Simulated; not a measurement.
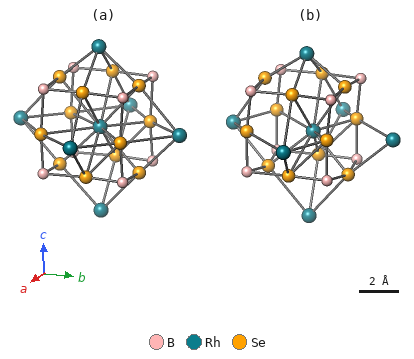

The structure of crystalline BRhSe₃ (a generated structure, set up in P1) (coarse preliminary run) before (left) and after (right) a relaxation, at one scale.

Style: ball-and-stick. Shown: the atoms within 5.0 Å of the atom that moves most (axes of the cell of the calculation), slightly off an axis.

Theory: DFT PBE, scalar-relativistic, plane waves, PAW. Settings: plane-wave cutoff 420 eV; k-point mesh 6 × 6 × 4; occupations gaussian; smearing width 0.2 eV; no spin polarisation; cell and atoms relaxed; force threshold 0.025 eV/Å; at most 60 steps.

**Describe what moved and what it gained.**

The run was cut off at its time limit before the relaxation converged, so the last structure is only a point on the way. The atom that moves furthest relative to the cell is a Rh atom (0.36 Å along [−2 3 −1]). Largest moves by element: Rh 0.36 Å, Se 0.29 Å, B 0.22 Å. The drawn cell changes as follows: a 4.459 → 4.440 Å (−0.4 %), b 4.376 → 4.408 Å (+0.7 %), c 8.820 → 8.732 Å (−1.0 %), β 87.9° → 88.0°; the volume changes by −0.7 %. Among the contacts that change: Rh–Se 2.873 → 2.393 Å, Rh–Se 3.309 → 3.692 Å, Rh–Se 3.324 → 3.699 Å, Rh–Se 2.882 → 2.564 Å. Among the angles between lasting bonds that change: Se–Rh–Se 119.4° → 135.9°, B–Se–B 175.8° → 159.4°, Se–Rh–Se 121.0° → 136.7°. The space group stays P1 (No. 1). The energy falls by 133 meV per atom in 2 geometry steps. The largest force component goes from 1.7 to 0.92 eV/Å. Pressure: 0.33 GPa at the start and 3.00 GPa at the end.

The PBE cell relaxation behind this (10 atoms in its input) was stopped at its time limit after 5.2 min of wall time on one thread of Intel Xeon at 2.8 GHz (Skylake/Cascade Lake), with a peak memory of 1 GiB. The command was `dft run input.yaml --threads 1 --pin off --max-ram 2560MiB --backend cpu --events-out ev --progress --plain --runs-dir out`. The host was shared, and the program was a development build.
